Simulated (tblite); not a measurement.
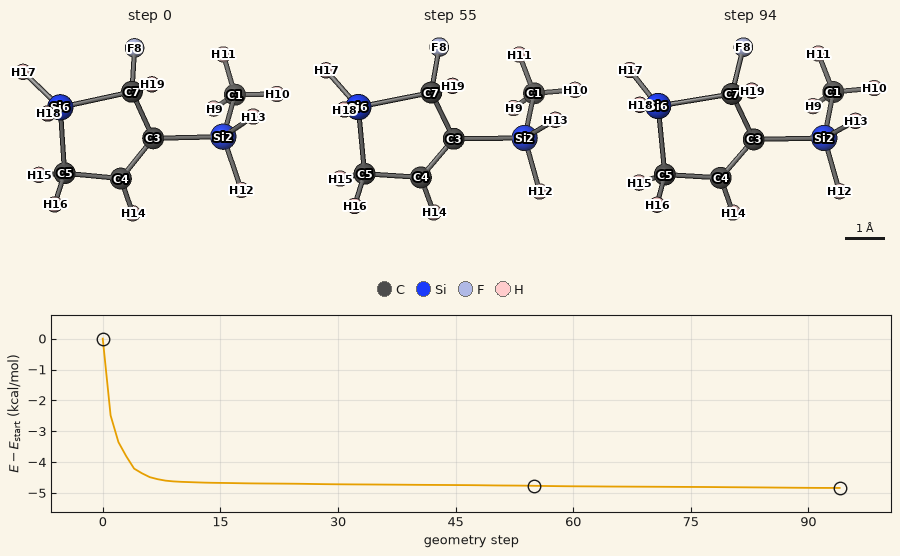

Frames of a relaxation of C5H11FSi2, marked on the history of the run. The picture is a ball-and-stick view, seen at a tilt.

The calculation used GFN2-xTB geometry optimisation, gas phase (tblite). 

What happens along the run?

The atom that moves furthest after the best rigid fit is H18 (0.34 Å). By element the largest moves are H 0.34 Å, F 0.29 Å, Si 0.11 Å, C 0.10 Å. Near-neighbour distances that change, for instance: C1–Si2 1.848 → 1.897 Å, C7–F8 1.361 → 1.396 Å, Si2–C3 1.858 → 1.888 Å, Si6–H17 1.490 → 1.461 Å. Among the angles between lasting bonds that change: C7–Si6–H17 114.6° → 110.5°, F8–C7–H19 108.5° → 104.4°, Si6–C7–F8 108.0° → 112.1°. After 94 geometry steps the energy has fallen by 4.84 kcal/mol. Cost: 1.3 s on 1 thread of Arm Neoverse N1, on a shared host. From step 0 to 55: H18 moves most (0.15 Å), energy −4.77 kcal/mol. From step 55 to 94: H17 moves most (0.21 Å), energy −0.07 kcal/mol.

| step | E − E(0), kcal/mol |
| --- | --- |
| 0 | 0.00 |
| 1 | -2.49 |
| 2 | -3.35 |
| 3 | -3.81 |
| 4 | -4.21 |
| 5 | -4.36 |
| 6 | -4.49 |
| 7 | -4.55 |
| 8 | -4.60 |
| 9 | -4.62 |
| 10 | -4.64 |
| 14 | -4.67 |
| 19 | -4.69 |
| 23 | -4.70 |
| 28 | -4.71 |
| 32 | -4.72 |
| 37 | -4.73 |
| 41 | -4.74 |
| 45 | -4.74 |
| 50 | -4.75 |
| 54 | -4.76 |
| 59 | -4.78 |
| 63 | -4.79 |
| 67 | -4.79 |
| 72 | -4.80 |
| 76 | -4.80 |
| 81 | -4.81 |
| 85 | -4.82 |
| 90 | -4.83 |
| 94 | -4.84 |
